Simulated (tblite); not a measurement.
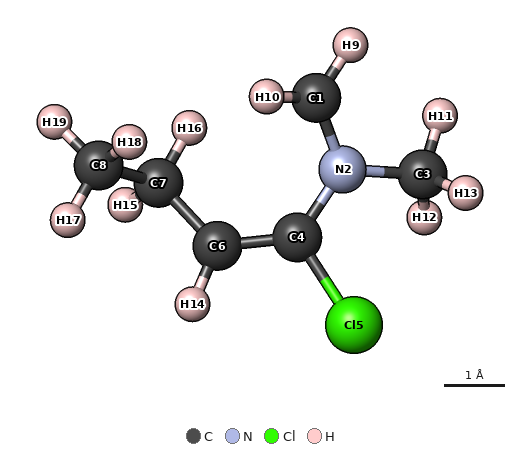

**Figure 1.** The structure as given in the input (ball-and-stick view, seen at a tilt; atoms are numbered from 1 in the order of the input).

# Frequency calculation of C6H11ClN

C6H11ClN, multiplicity 2, computed with GFN2-xTB harmonic vibrations, gas phase (tblite 0.8.0).

It belongs to a series of runs on one base structure; here: H removed from sp3 C.

The input:
```
{"job": {"kind": "ir", "xc": "GFN2-xTB", "basis": "xTB"}, "charge": 0, "multiplicity": 2}
C     -0.976849     1.314382    -0.473125
N     -1.407478     0.083352    -0.074869
C     -2.789289    -0.077201     0.320072
C     -0.592906    -1.012898    -0.128704
Cl    -1.433702    -2.503596    -0.561532
C      0.727425    -1.098610     0.106542
C      1.612948    -0.020324     0.646837
C      2.710266     0.354355    -0.351406
H     -1.607585     2.159557    -0.297168
H     -0.083814     1.397299    -1.052535
H     -3.165286     0.873657     0.693151
H     -2.870435    -0.827170     1.105779
H     -3.406144    -0.390488    -0.527088
H      1.209043    -2.046642    -0.077266
H      2.088126    -0.394016     1.559122
H      1.027196     0.861936     0.905853
H      3.297274    -0.523064    -0.612535
H      2.276431     0.756858    -1.263794
H      3.374974     1.101865     0.075203
```

The first line tells a small driver script what to run in tblite; the rest is the geometry in Å.

Run on 1 CPU thread, shared host.

Launched with:
```bash
OMP_NUM_THREADS=1 python <driver script> task.json out
```

The program's output:
```
mode    cm-1     km/mol
  1      68.1      3.17
  2      87.9      1.83
  3     122.2      0.75
  4     126.7      4.08
  5     150.9     14.95
  6     196.7      5.88
  7     223.9      3.61
  8     240.8     11.34
  9     267.6      4.77
 10     325.2      3.20
 11     373.6      0.97
 12     407.3      0.64
 13     442.7      9.36
 14     469.0      2.96
 15     508.8      0.70
 16     695.1     12.87
 17     760.1     14.69
 18     835.3     13.17
 19     895.2     35.10
 20     947.0     11.51
 21    1005.3      7.30
 22    1062.8      6.24
 23    1074.1      1.95
 24    1080.7      1.04
 25    1090.5      3.64
 26    1145.3     13.55
 27    1238.8      3.99
 28    1241.3      3.41
 29    1292.3     38.09
 30    1328.4     13.64
 31    1369.3      2.79
 32    1407.9      2.23
 33    1412.2      3.59
 34    1439.4     41.43
 35    1463.2     13.86
 36    1475.8      0.51
 37    1479.2      5.28
 38    1498.8      2.60
 39    1504.6      1.93
 40    1654.2     79.96
 41    2941.2     37.88
 42    2952.9     21.56
 43    2994.3     13.44
 44    3021.9     13.29
 45    3028.7     19.46
 46    3033.2     51.31
 47    3034.4     37.51
 48    3040.3     28.51
 49    3092.1     22.48
 50    3168.2      4.40
 51    3221.9     21.50
```

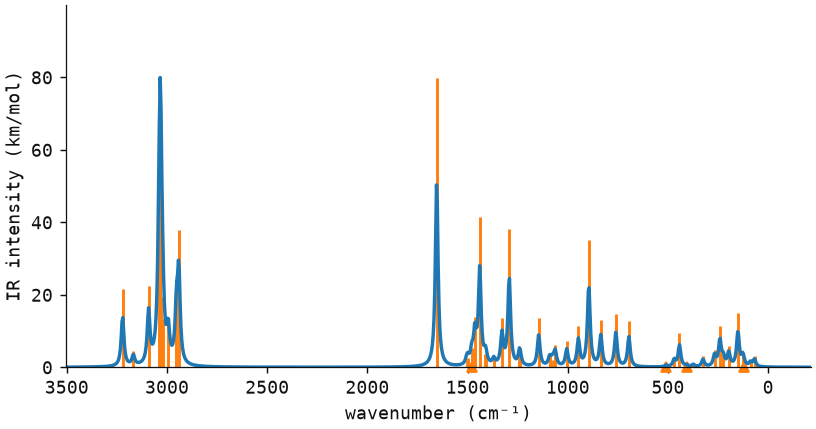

**Figure 2.** Harmonic infrared spectrum, unscaled: sticks (degenerate modes added up, dark ones marked on the axis) with a Lorentzian envelope of 16 cm⁻¹ full width, scaled to the tallest stick. 51 modes from 68 to 3222 cm⁻¹, none imaginary. The strongest line is at 1654 cm⁻¹ (80 km/mol).

Results in brief:

| quantity | value |
| --- | --- |
| outcome | converged |
| total energy | −703.3903 eV |
| zero-point energy | 97.1210 kcal/mol |
| wall time | 0.81 s |
| peak memory | 0.17 GiB |

Hardware used: one thread of Arm Neoverse V1. The machine was shared with other jobs.
